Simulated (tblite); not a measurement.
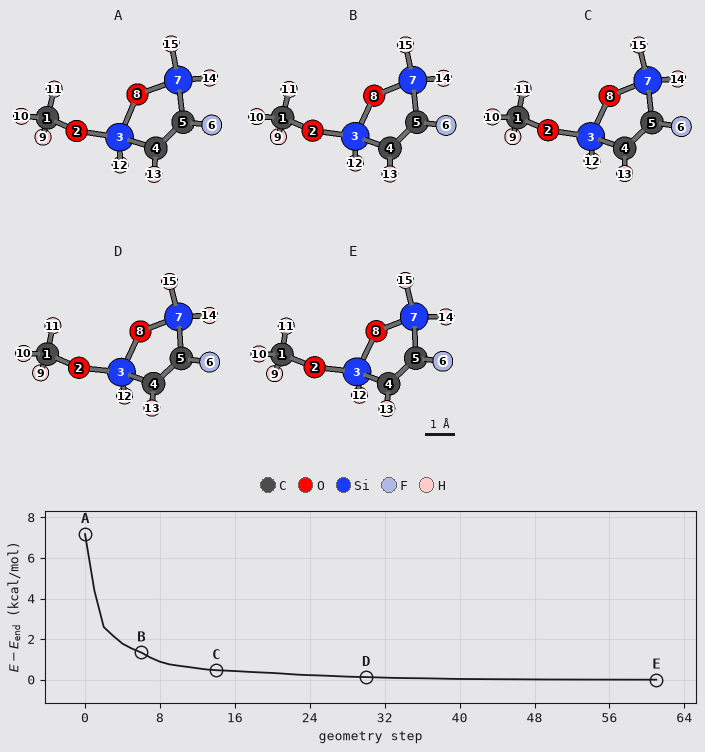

Frames of a relaxation of C3H7FO2Si2, marked on the history of the run. A ball-and-stick model, seen at a tilt.

These are results of GFN2-xTB geometry optimisation, gas phase (tblite 0.8.0), not measurements. 

**Describe the path.**

The energy falls by 7.18 kcal/mol in 61 geometry steps. H12 moves most after the best rigid fit: 0.33 Å. By element the largest moves are H 0.33 Å, O 0.19 Å, F 0.17 Å, Si 0.15 Å, C 0.09 Å. Near-neighbour distances that change, for instance: Si7–O8 1.727 → 1.635 Å, Si3–O8 1.721 → 1.648 Å, O2–Si3 1.652 → 1.611 Å, C1–O2 1.427 → 1.401 Å. Among the angles between lasting bonds that change: C1–O2–Si3 118.3° → 128.7°, Si3–C4–H13 120.2° → 126.9°, O2–Si3–C4 112.8° → 107.2°. From step 0 to 6: O8 moves most (0.10 Å), energy −5.84 kcal/mol. From step 6 to 14: H12 moves most (0.13 Å), energy −0.87 kcal/mol. From step 14 to 30: H12 moves most (0.12 Å), energy −0.34 kcal/mol. From step 30 to 61: F6 moves most (0.09 Å), energy −0.13 kcal/mol.

Cost: the GFN2-xTB geometry optimisation behind this (15 atoms in its input) took 0.47 s (wall time) on one thread of Arm Neoverse V1, with a peak memory of 0.18 GiB. The host was shared with other jobs.
